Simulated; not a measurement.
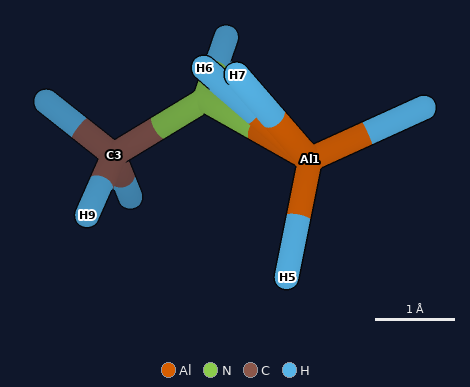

Fig. 1: The starting structure (stick view, seen at a tilt; atoms are numbered from 1 in the order of the input). Sticks mark near contacts. Bond lengths as drawn: Al–H 1.60 to 1.85 Å, Al–N 1.92 Å, C–H 1.11 Å, C–N 1.46 Å and H–N 1.03 Å.

## CH₈AlN: molecular dynamics (part 1 of 3)

System: CH₈AlN.
Method: UKS PBE/def2-SVP.

It belongs to a series of runs on one base structure; here: dynamics from the highest image of the converged band. Figures and captions count atoms from 1; the log counts them from 0 in places.

### The program's output
```
Engine: dft, aarch64-unknown-linux-gnu
Functional definition: PBE
  parameter kappa = 0.804
  parameter beta = 0.06672455060314922
  exchange = pbe_x(kappa = kappa, mu = beta*pi^2/3)
  correlation = pbe_c(beta = beta)
987 factors; their error is unknown
mean field evaluation 1: about -9232.9657 eV, gradient 4.3e1 eV
mean field evaluation 2: about -9198.5995 eV, gradient 8.9e1 eV
mean field evaluation 4: about -9241.4926 eV, gradient 7.0e0 eV
mean field evaluation 8: about -9241.7077 eV, gradient 1.2e-1 eV
mean field evaluation 16: about -9241.6602 eV, gradient 6.2e-5 eV
mean field -9241.66022371 eV, -339.6247489992 hartree, gradient 1.4e-5 eV, S^2 0.000000; 0 other end points of the search recorded, 0 dependent functions left out
the calculation of the forces begins
reference -9241.66026497 eV, -339.6247505154 hartree; 17, 17 occupied and 69, 69 virtual orbitals, 987 factors
md step     0: t =     0.00 fs  T =   100.0 K  F+E_penalty+E_count = -9241.66022371 eV  E_kin = 0.116334 eV  conserved = -9241.54388972 eV  (29 SCF iters)
these checks for a lower state are left out or cut short: starts, cluster_reference, orbital_swaps, neighbouring_geometries, increment
987 factors; their error is unknown
mean field -9241.65915484 eV, -339.6247097187 hartree, gradient 1.5e-5 eV, S^2 0.000000; 0 other end points of the search recorded, 0 dependent functions left out
the calculation of the forces begins
reference -9241.65919613 eV, -339.6247112363 hartree; 17, 17 occupied and 69, 69 virtual orbitals, 987 factors
md step     1: t =     0.50 fs  T =    99.1 K  F+E_penalty+E_count = -9241.65915484 eV  E_kin = 0.115284 eV  conserved = -9241.54387038 eV  (31 SCF iters)
[... from here on the SCF iterations and repeated set-up lines of each step are left out, up to the last step ...]
md step     2: t =     1.00 fs  T =    96.6 K  F+E_penalty+E_count = -9241.65616722 eV  E_kin = 0.112333 eV  conserved = -9241.54383458 eV  (31 SCF iters)
md step     3: t =     1.50 fs  T =    92.8 K  F+E_penalty+E_count = -9241.65179403 eV  E_kin = 0.108003 eV  conserved = -9241.54379069 eV  (31 SCF iters)
md step     4: t =     2.00 fs  T =    88.5 K  F+E_penalty+E_count = -9241.64670160 eV  E_kin = 0.102953 eV  conserved = -9241.54374834 eV  (29 SCF iters)
md step     5: t =     2.50 fs  T =    84.1 K  F+E_penalty+E_count = -9241.64153883 eV  E_kin = 0.097824 eV  conserved = -9241.54371510 eV  (30 SCF iters)
md step     6: t =     3.00 fs  T =    80.1 K  F+E_penalty+E_count = -9241.63682136 eV  E_kin = 0.093128 eV  conserved = -9241.54369327 eV  (31 SCF iters)
md step     7: t =     3.50 fs  T =    76.7 K  F+E_penalty+E_count = -9241.63289409 eV  E_kin = 0.089214 eV  conserved = -9241.54367965 eV  (31 SCF iters)
md step     8: t =     4.00 fs  T =    74.2 K  F+E_penalty+E_count = -9241.62997810 eV  E_kin = 0.086310 eV  conserved = -9241.54366763 eV  (31 SCF iters)
md step     9: t =     4.50 fs  T =    72.7 K  F+E_penalty+E_count = -9241.62827031 eV  E_kin = 0.084620 eV  conserved = -9241.54365034 eV  (30 SCF iters)
md step    10: t =     5.00 fs  T =    72.6 K  F+E_penalty+E_count = -9241.62804713 eV  E_kin = 0.084423 eV  conserved = -9241.54362431 eV  (31 SCF iters)
md step    11: t =     5.50 fs  T =    74.0 K  F+E_penalty+E_count = -9241.62972469 eV  E_kin = 0.086135 eV  conserved = -9241.54358931 eV  (31 SCF iters)
md step    12: t =     6.00 fs  T =    77.6 K  F+E_penalty+E_count = -9241.63386142 eV  E_kin = 0.090313 eV  conserved = -9241.54354859 eV  (31 SCF iters)
md step    13: t =     6.50 fs  T =    83.9 K  F+E_penalty+E_count = -9241.64110866 eV  E_kin = 0.097602 eV  conserved = -9241.54350704 eV  (31 SCF iters)
md step    14: t =     7.00 fs  T =    93.4 K  F+E_penalty+E_count = -9241.65213704 eV  E_kin = 0.108668 eV  conserved = -9241.54346924 eV  (30 SCF iters)
md step    15: t =     7.50 fs  T =   106.7 K  F+E_penalty+E_count = -9241.66756870 eV  E_kin = 0.124131 eV  conserved = -9241.54343819 eV  (31 SCF iters)
md step    16: t =     8.00 fs  T =   124.2 K  F+E_penalty+E_count = -9241.68793662 eV  E_kin = 0.144521 eV  conserved = -9241.54341522 eV  (30 SCF iters)
md step    17: t =     8.50 fs  T =   146.4 K  F+E_penalty+E_count = -9241.71367269 eV  E_kin = 0.170271 eV  conserved = -9241.54340204 eV  (29 SCF iters)
md step    18: t =     9.00 fs  T =   173.4 K  F+E_penalty+E_count = -9241.74509852 eV  E_kin = 0.201694 eV  conserved = -9241.54340411 eV  (30 SCF iters)
md step    19: t =     9.50 fs  T =   205.4 K  F+E_penalty+E_count = -9241.78236493 eV  E_kin = 0.238928 eV  conserved = -9241.54343695 eV  (28 SCF iters)
md step    20: t =    10.00 fs  T =   242.2 K  F+E_penalty+E_count = -9241.82525618 eV  E_kin = 0.281725 eV  conserved = -9241.54353134 eV  (30 SCF iters)
md step    21: t =    10.50 fs  T =   282.8 K  F+E_penalty+E_count = -9241.87278076 eV  E_kin = 0.329045 eV  conserved = -9241.54373549 eV  (30 SCF iters)
md step    22: t =    11.00 fs  T =   325.3 K  F+E_penalty+E_count = -9241.92253585 eV  E_kin = 0.378432 eV  conserved = -9241.54410384 eV  (30 SCF iters)
md step    23: t =    11.50 fs  T =   365.7 K  F+E_penalty+E_count = -9241.97004119 eV  E_kin = 0.425385 eV  conserved = -9241.54465586 eV  (30 SCF iters)
md step    24: t =    12.00 fs  T =   398.3 K  F+E_penalty+E_count = -9242.00866223 eV  E_kin = 0.463368 eV  conserved = -9241.54529397 eV  (30 SCF iters)
md step    25: t =    12.50 fs  T =   417.4 K  F+E_penalty+E_count = -9242.03126882 eV  E_kin = 0.485551 eV  conserved = -9241.54571777 eV  (30 SCF iters)
md step    26: t =    13.00 fs  T =   420.5 K  F+E_penalty+E_count = -9242.03467066 eV  E_kin = 0.489196 eV  conserved = -9241.54547471 eV  (29 SCF iters)
md step    27: t =    13.50 fs  T =   413.8 K  F+E_penalty+E_count = -9242.02571055 eV  E_kin = 0.481370 eV  conserved = -9241.54434040 eV  (29 SCF iters)
md step    28: t =    14.00 fs  T =   413.1 K  F+E_penalty+E_count = -9242.02340410 eV  E_kin = 0.480528 eV  conserved = -9241.54287594 eV  (29 SCF iters)
md step    29: t =    14.50 fs  T =   436.4 K  F+E_penalty+E_count = -9242.04995932 eV  E_kin = 0.507640 eV  conserved = -9241.54231917 eV  (29 SCF iters)
md step    30: t =    15.00 fs  T =   489.9 K  F+E_penalty+E_count = -9242.11327402 eV  E_kin = 0.569908 eV  conserved = -9241.54336595 eV  (30 SCF iters)
md step    31: t =    15.50 fs  T =   560.8 K  F+E_penalty+E_count = -9242.19764840 eV  E_kin = 0.652368 eV  conserved = -9241.54528077 eV  (29 SCF iters)
md step    32: t =    16.00 fs  T =   625.4 K  F+E_penalty+E_count = -9242.27423202 eV  E_kin = 0.727514 eV  conserved = -9241.54671809 eV  (29 SCF iters)
md step    33: t =    16.50 fs  T =   664.7 K  F+E_penalty+E_count = -9242.32031719 eV  E_kin = 0.773306 eV  conserved = -9241.54701089 eV  (29 SCF iters)
md step    34: t =    17.00 fs  T =   673.4 K  F+E_penalty+E_count = -9242.32978282 eV  E_kin = 0.783413 eV  conserved = -9241.54637006 eV  (29 SCF iters)
md step    35: t =    17.50 fs  T =   658.1 K  F+E_penalty+E_count = -9242.31092672 eV  E_kin = 0.765598 eV  conserved = -9241.54532888 eV  (30 SCF iters)
md step    36: t =    18.00 fs  T =   631.5 K  F+E_penalty+E_count = -9242.27890158 eV  E_kin = 0.734593 eV  conserved = -9241.54430901 eV  (30 SCF iters)
md step    37: t =    18.50 fs  T =   606.6 K  F+E_penalty+E_count = -9242.24921629 eV  E_kin = 0.705695 eV  conserved = -9241.54352108 eV  (30 SCF iters)
md step    38: t =    19.00 fs  T =   594.1 K  F+E_penalty+E_count = -9242.23419299 eV  E_kin = 0.691163 eV  conserved = -9241.54302990 eV  (28 SCF iters)
md step    39: t =    19.50 fs  T =   600.7 K  F+E_penalty+E_count = -9242.24166220 eV  E_kin = 0.698824 eV  conserved = -9241.54283864 eV  (29 SCF iters)
md step    40: t =    20.00 fs  T =   629.0 K  F+E_penalty+E_count = -9242.27470825 eV  E_kin = 0.731765 eV  conserved = -9241.54294326 eV  (30 SCF iters)
md step    41: t =    20.50 fs  T =   677.6 K  F+E_penalty+E_count = -9242.33164478 eV  E_kin = 0.788289 eV  conserved = -9241.54335529 eV  (30 SCF iters)
md step    42: t =    21.00 fs  T =   740.8 K  F+E_penalty+E_count = -9242.40587541 eV  E_kin = 0.861781 eV  conserved = -9241.54409449 eV  (29 SCF iters)
md step    43: t =    21.50 fs  T =   808.6 K  F+E_penalty+E_count = -9242.48577346 eV  E_kin = 0.940631 eV  conserved = -9241.54514271 eV  (30 SCF iters)
md step    44: t =    22.00 fs  T =   867.3 K  F+E_penalty+E_count = -9242.55531489 eV  E_kin = 1.008970 eV  conserved = -9241.54634523 eV  (30 SCF iters)
md step    45: t =    22.50 fs  T =   902.3 K  F+E_penalty+E_count = -9242.59692331 eV  E_kin = 1.049639 eV  conserved = -9241.54728387 eV  (30 SCF iters)
md step    46: t =    23.00 fs  T =   903.4 K  F+E_penalty+E_count = -9242.59819004 eV  E_kin = 1.050919 eV  conserved = -9241.54727108 eV  (29 SCF iters)
md step    47: t =    23.50 fs  T =   873.5 K  F+E_penalty+E_count = -9242.56193545 eV  E_kin = 1.016156 eV  conserved = -9241.54577929 eV  (30 SCF iters)
md step    48: t =    24.00 fs  T =   833.3 K  F+E_penalty+E_count = -9242.51273951 eV  E_kin = 0.969408 eV  conserved = -9241.54333110 eV  (30 SCF iters)
md step    49: t =    24.50 fs  T =   813.2 K  F+E_penalty+E_count = -9242.48777348 eV  E_kin = 0.946029 eV  conserved = -9241.54174492 eV  (30 SCF iters)
md step    50: t =    25.00 fs  T =   832.0 K  F+E_penalty+E_count = -9242.51037930 eV  E_kin = 0.967899 eV  conserved = -9241.54247996 eV  (30 SCF iters)
md step    51: t =    25.50 fs  T =   881.1 K  F+E_penalty+E_count = -9242.56984476 eV  E_kin = 1.025013 eV  conserved = -9241.54483212 eV  (30 SCF iters)
md step    52: t =    26.00 fs  T =   932.0 K  F+E_penalty+E_count = -9242.63109020 eV  E_kin = 1.084247 eV  conserved = -9241.54684359 eV  (30 SCF iters)
md step    53: t =    26.50 fs  T =   958.5 K  F+E_penalty+E_count = -9242.66243534 eV  E_kin = 1.115015 eV  conserved = -9241.54742078 eV  (29 SCF iters)
md step    54: t =    27.00 fs  T =   950.6 K  F+E_penalty+E_count = -9242.65263806 eV  E_kin = 1.105850 eV  conserved = -9241.54678805 eV  (30 SCF iters)
md step    55: t =    27.50 fs  T =   914.2 K  F+E_penalty+E_count = -9242.60914193 eV  E_kin = 1.063491 eV  conserved = -9241.54565084 eV  (30 SCF iters)
md step    56: t =    28.00 fs  T =   862.7 K  F+E_penalty+E_count = -9242.54818577 eV  E_kin = 1.003643 eV  conserved = -9241.54454302 eV  (30 SCF iters)
md step    57: t =    28.50 fs  T =   810.4 K  F+E_penalty+E_count = -9242.48652578 eV  E_kin = 0.942822 eV  conserved = -9241.54370358 eV  (28 SCF iters)
md step    58: t =    29.00 fs  T =   768.6 K  F+E_penalty+E_count = -9242.43730080 eV  E_kin = 0.894115 eV  conserved = -9241.54318605 eV  (30 SCF iters)
md step    59: t =    29.50 fs  T =   744.2 K  F+E_penalty+E_count = -9242.40878682 eV  E_kin = 0.865809 eV  conserved = -9241.54297759 eV  (30 SCF iters)
md step    60: t =    30.00 fs  T =   740.3 K  F+E_penalty+E_count = -9242.40433743 eV  E_kin = 0.861270 eV  conserved = -9241.54306741 eV  (30 SCF iters)
md step    61: t =    30.50 fs  T =   755.6 K  F+E_penalty+E_count = -9242.42245701 eV  E_kin = 0.878987 eV  conserved = -9241.54347012 eV  (30 SCF iters)
md step    62: t =    31.00 fs  T =   784.3 K  F+E_penalty+E_count = -9242.45662624 eV  E_kin = 0.912411 eV  conserved = -9241.54421538 eV  (31 SCF iters)
md step    63: t =    31.50 fs  T =   816.4 K  F+E_penalty+E_count = -9242.49506100 eV  E_kin = 0.949766 eV  conserved = -9241.54529485 eV  (30 SCF iters)
md step    64: t =    32.00 fs  T =   837.8 K  F+E_penalty+E_count = -9242.52124625 eV  E_kin = 0.974695 eV  conserved = -9241.54655129 eV  (30 SCF iters)
md step    65: t =    32.50 fs  T =   833.3 K  F+E_penalty+E_count = -9242.51689593 eV  E_kin = 0.969363 eV  conserved = -9241.54753292 eV  (30 SCF iters)
md step    66: t =    33.00 fs  T =   792.4 K  F+E_penalty+E_count = -9242.46925646 eV  E_kin = 0.921776 eV  conserved = -9241.54748032 eV  (30 SCF iters)
md step    67: t =    33.50 fs  T =   719.0 K  F+E_penalty+E_count = -9242.38223682 eV  E_kin = 0.836430 eV  conserved = -9241.54580654 eV  (30 SCF iters)
md step    68: t =    34.00 fs  T =   636.6 K  F+E_penalty+E_count = -9242.28364466 eV  E_kin = 0.740542 eV  conserved = -9241.54310228 eV  (30 SCF iters)
md step    69: t =    34.50 fs  T =   578.8 K  F+E_penalty+E_count = -9242.21476956 eV  E_kin = 0.673376 eV  conserved = -9241.54139396 eV  (30 SCF iters)
md step    70: t =    35.00 fs  T =   566.1 K  F+E_penalty+E_count = -9242.20086392 eV  E_kin = 0.658624 eV  conserved = -9241.54224042 eV  (30 SCF iters)
md step    71: t =    35.50 fs  T =   588.6 K  F+E_penalty+E_count = -9242.22947731 eV  E_kin = 0.684710 eV  conserved = -9241.54476687 eV  (30 SCF iters)
md step    72: t =    36.00 fs  T =   615.2 K  F+E_penalty+E_count = -9242.26252637 eV  E_kin = 0.715713 eV  conserved = -9241.54681369 eV  (30 SCF iters)
md step    73: t =    36.50 fs  T =   618.8 K  F+E_penalty+E_count = -9242.26711416 eV  E_kin = 0.719834 eV  conserved = -9241.54728002 eV  (30 SCF iters)
md step    74: t =    37.00 fs  T =   590.1 K  F+E_penalty+E_count = -9242.23303853 eV  E_kin = 0.686544 eV  conserved = -9241.54649424 eV  (30 SCF iters)
md step    75: t =    37.50 fs  T =   536.8 K  F+E_penalty+E_count = -9242.16968997 eV  E_kin = 0.624446 eV  conserved = -9241.54524409 eV  (29 SCF iters)
md step    76: t =    38.00 fs  T =   473.5 K  F+E_penalty+E_count = -9242.09488650 eV  E_kin = 0.550795 eV  conserved = -9241.54409163 eV  (28 SCF iters)
md step    77: t =    38.50 fs  T =   415.0 K  F+E_penalty+E_count = -9242.02605467 eV  E_kin = 0.482785 eV  conserved = -9241.54326986 eV  (30 SCF iters)
md step    78: t =    39.00 fs  T =   372.4 K  F+E_penalty+E_count = -9241.97609647 eV  E_kin = 0.433283 eV  conserved = -9241.54281359 eV  (30 SCF iters)
md step    79: t =    39.50 fs  T =   352.2 K  F+E_penalty+E_count = -9241.95238615 eV  E_kin = 0.409697 eV  conserved = -9241.54268942 eV  (30 SCF iters)
md step    80: t =    40.00 fs  T =   356.0 K  F+E_penalty+E_count = -9241.95700417 eV  E_kin = 0.414133 eV  conserved = -9241.54287142 eV  (30 SCF iters)
md step    81: t =    40.50 fs  T =   381.4 K  F+E_penalty+E_count = -9241.98704838 eV  E_kin = 0.443683 eV  conserved = -9241.54336507 eV  (30 SCF iters)
md step    82: t =    41.00 fs  T =   421.6 K  F+E_penalty+E_count = -9242.03462000 eV  E_kin = 0.490428 eV  conserved = -9241.54419194 eV  (30 SCF iters)
md step    83: t =    41.50 fs  T =   465.4 K  F+E_penalty+E_count = -9242.08673885 eV  E_kin = 0.541414 eV  conserved = -9241.54532522 eV  (30 SCF iters)
md step    84: t =    42.00 fs  T =   498.3 K  F+E_penalty+E_count = -9242.12620204 eV  E_kin = 0.579638 eV  conserved = -9241.54656384 eV  (30 SCF iters)
md step    85: t =    42.50 fs  T =   505.3 K  F+E_penalty+E_count = -9242.13521737 eV  E_kin = 0.587824 eV  conserved = -9241.54739329 eV  (30 SCF iters)
md step    86: t =    43.00 fs  T =   478.4 K  F+E_penalty+E_count = -9242.10354462 eV  E_kin = 0.556498 eV  conserved = -9241.54704657 eV  (30 SCF iters)
md step    87: t =    43.50 fs  T =   425.0 K  F+E_penalty+E_count = -9242.03948658 eV  E_kin = 0.494371 eV  conserved = -9241.54511555 eV  (31 SCF iters)
md step    88: t =    44.00 fs  T =   371.1 K  F+E_penalty+E_count = -9241.97428718 eV  E_kin = 0.431755 eV  conserved = -9241.54253217 eV  (31 SCF iters)
md step    89: t =    44.50 fs  T =   348.7 K  F+E_penalty+E_count = -9241.94700908 eV  E_kin = 0.405609 eV  conserved = -9241.54139990 eV  (31 SCF iters)
md step    90: t =    45.00 fs  T =   371.0 K  F+E_penalty+E_count = -9241.97433999 eV  E_kin = 0.431544 eV  conserved = -9241.54279567 eV  (31 SCF iters)
md step    91: t =    45.50 fs  T =   421.4 K  F+E_penalty+E_count = -9242.03566502 eV  E_kin = 0.490289 eV  conserved = -9241.54537629 eV  (31 SCF iters)
md step    92: t =    46.00 fs  T =   468.1 K  F+E_penalty+E_count = -9242.09166821 eV  E_kin = 0.544570 eV  conserved = -9241.54709848 eV  (31 SCF iters)
md step    93: t =    46.50 fs  T =   487.1 K  F+E_penalty+E_count = -9242.11390856 eV  E_kin = 0.566665 eV  conserved = -9241.54724310 eV  (31 SCF iters)
md step    94: t =    47.00 fs  T =   473.4 K  F+E_penalty+E_count = -9242.09702159 eV  E_kin = 0.550689 eV  conserved = -9241.54633217 eV  (31 SCF iters)
md step    95: t =    47.50 fs  T =   436.2 K  F+E_penalty+E_count = -9242.05253326 eV  E_kin = 0.507402 eV  conserved = -9241.54513150 eV  (28 SCF iters)
md step    96: t =    48.00 fs  T =   389.9 K  F+E_penalty+E_count = -9241.99773053 eV  E_kin = 0.453617 eV  conserved = -9241.54411388 eV  (31 SCF iters)
md step    97: t =    48.50 fs  T =   347.8 K  F+E_penalty+E_count = -9241.94807794 eV  E_kin = 0.404637 eV  conserved = -9241.54344092 eV  (31 SCF iters)
```

Run time: the PBE/def2-SVP dynamics run behind this (11 atoms in its input) took 6.8 min of wall time on 2 threads of Arm Neoverse V2, with a peak memory of 0.16 GiB. Command: `dft run input.yaml --threads 2 --pin off --max-ram 3072MiB --backend cpu --events-out ev --progress --plain --runs-dir out`. The host was shared, and the program was a development build.
